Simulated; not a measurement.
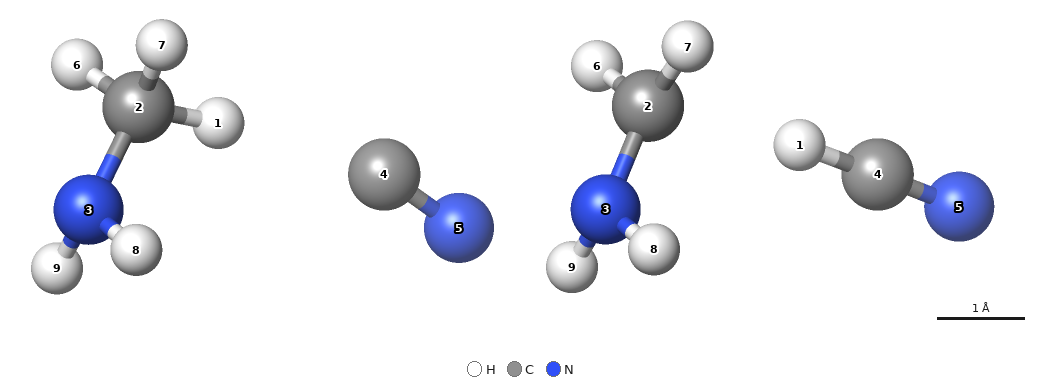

Two geometries of C$_{2}$H$_{5}$N$_{2}$ (multiplicity 2), drawn at one scale. One is the start of a relaxation, the other its converged end. Style: ball-and-stick. Shown at a tilt.

The calculation used UKS PBE/def2-SVP. Settings: collinear spin; force threshold 0.03 eV/Å; at most 50 steps.

> Which geometry has the lower energy?

The right one is the relaxed one. The run was meant to prepare an end point of a later path (reaction) calculation, from a guessed geometry; whether the relaxed structure still is that end point isn't judged here. The largest move after the best rigid fit is that of H1, 0.88 Å. By element the largest moves are H 0.88 Å, C 0.37 Å, N 0.37 Å. Near-neighbour distances that change, for instance: H1–C4 2.356 → 1.116 Å, H1–C2 1.103 → 2.124 Å, C2–N3 1.430 → 1.389 Å, C4–N5 1.183 → 1.169 Å. New bonds form, among them: H1–C4 (2.36 → 1.12 Å). Bonds break, among them: H1–C2 (1.10 → 2.12 Å). Bond angles that change, for instance: H6–C2–H7 108.9° → 117.0°, N3–C2–H6 110.6° → 116.0°. Over 18 accepted moves (20 points after the start) the energy falls by 104.1 kJ/mol. The largest force component goes from 1.2 to 0.014 eV/Å. The line search rejected the trial steps at points 6, 11 of the run, counted from 0. The run took 28 s on 2 threads of AMD EPYC 7B13 (Zen 3), on a shared host, peak memory 0.19 GiB.

Limits of the set-up: the start holds two separate molecules, 2.4 Å apart at their closest, whose relative position is a soft coordinate and is computed without a dispersion correction.
